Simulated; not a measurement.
GeBr$_{3}$F: single-point calculation

- system: GeBr$_{3}$F, SMILES [F][Ge]([Br])([Br])[Br]
- method: RKS PBE1PBE-d4/6-31G

The geometry comes from this level: PBE0-D4/def2-TZVP.

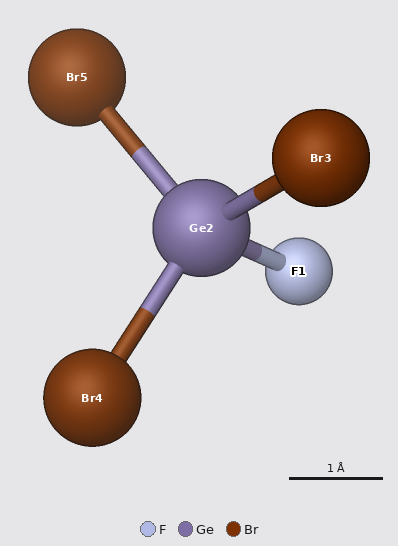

Fig. 1: The structure as given in the input (ball-and-stick view, seen at a tilt; atoms are numbered from 1 in the order of the input). Sticks mark near contacts.

The input
```yaml
crystal:
  periodic: [false, false, false]
  atoms:
    - {symbol: F, position_ang: [0.206886, -1.470929, 0.988533]}
    - {symbol: Ge, position_ang: [0.016468, -0.062701, 0.024577]}
    - {symbol: Br, position_ang: [-1.301869, 1.370105, 1.184723]}
    - {symbol: Br, position_ang: [-0.956271, -0.707322, -1.918390]}
    - {symbol: Br, position_ang: [2.084785, 0.797248, -0.321043]}
basis:
  gaussian: {orbitals: 6-31G}
hamiltonian: {xc: {name: PBE1PBE}, dispersion: d4}
accuracy: high
```

Run as:
```bash
dft run in.yaml --threads 4 --pin off --events-out ev --progress --plain --max-ram 11315MiB
```

What the program printed
```
Error: YAML parse error: error: line 11 column 19: hamiltonian.xc: no functional is named "PBE1PBE"; the names, which are not case-sensitive, are SVWN5, SPW92, PBE, PBE0, PBEsol, revPBE, revPBE0, RPBE, rPW86-PBE, HSE06, wPBEh, LC-wPBE, HISS, HF, BLYP, B3LYP, B3LYP5, BHLYP, CAM-B3LYP, r2SCAN, r2SCANh, r2SCAN0, r2SCAN50, B97, wB97, wB97X, wB97X-V, B97M-V, wB97M-V, B2PLYP, B2GP-PLYP, PBE0-DH, PBE-QIDH
  --> <input>:11:19
   |
 9 | basis:
10 |   gaussian: {orbitals: 6-31G}
11 | hamiltonian: {xc: {name: PBE1PBE}, dispersion: d4}
   |                   ^ hamiltonian.xc: no functional is named "PBE1PBE"; the names, which are not case-sensitive, are SVWN5, SPW92, PBE, PBE0, PBEsol, revPBE, revPBE0, RPBE, rPW86-PBE, HSE06, wPBEh, LC-wPBE, HISS, HF, BLYP, B3LYP, B3LYP5, BHLYP, CAM-B3LYP, r2SCAN, r2SCANh, r2SCAN0, r2SCAN50, B97, wB97, wB97X, wB97X-V, B97M-V, wB97M-V, B2PLYP, B2GP-PLYP, PBE0-DH, PBE-QIDH
12 | accuracy: high
   |
```

What the run reported

- outcome: refused by the program
- hardware: 4 threads of Arm Neoverse V2, 23 GiB of memory available, shared host

Diagnosis

This input holds a deliberate fault: method. The program refused the input: “YAML parse error: error: line 11 column 19: hamiltonian.xc: no functional is named "PBE1PBE" …”

Timing: the run behind this (5 atoms in its input) lasted 0.05 s of wall time on 4 threads of Arm Neoverse V2. The machine was shared, and the program was a development build.
